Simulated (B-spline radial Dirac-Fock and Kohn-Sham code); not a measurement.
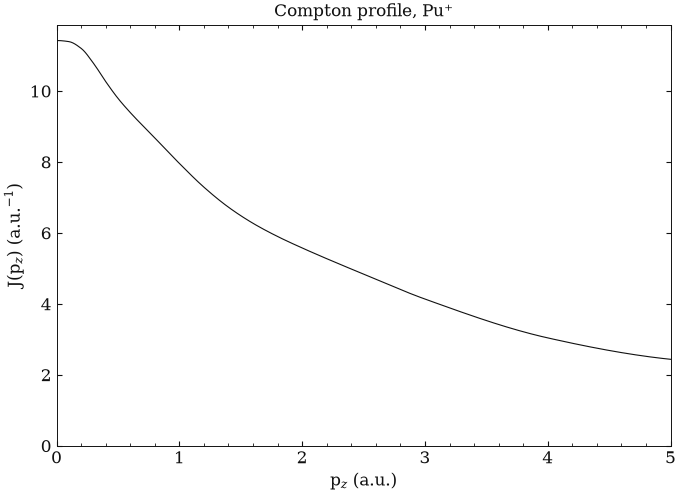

**Figure.** The total Compton profile J(pz). It refers to Pu⁺ in the configuration [Rn] 5f6 7p1, which is not the ground configuration. Method: the impulse approximation on the Dirac–Fock momentum density (average of configuration) (computed with a B-spline radial code).

What can be read from it?

J(0) = 11.4 a.u.⁻¹; the profile falls to half at pz ≈ 1.9 a.u. and is 5.58 at 2 a.u. and 3.04 at 4 a.u. Its area over all pz is the number of electrons, 93.
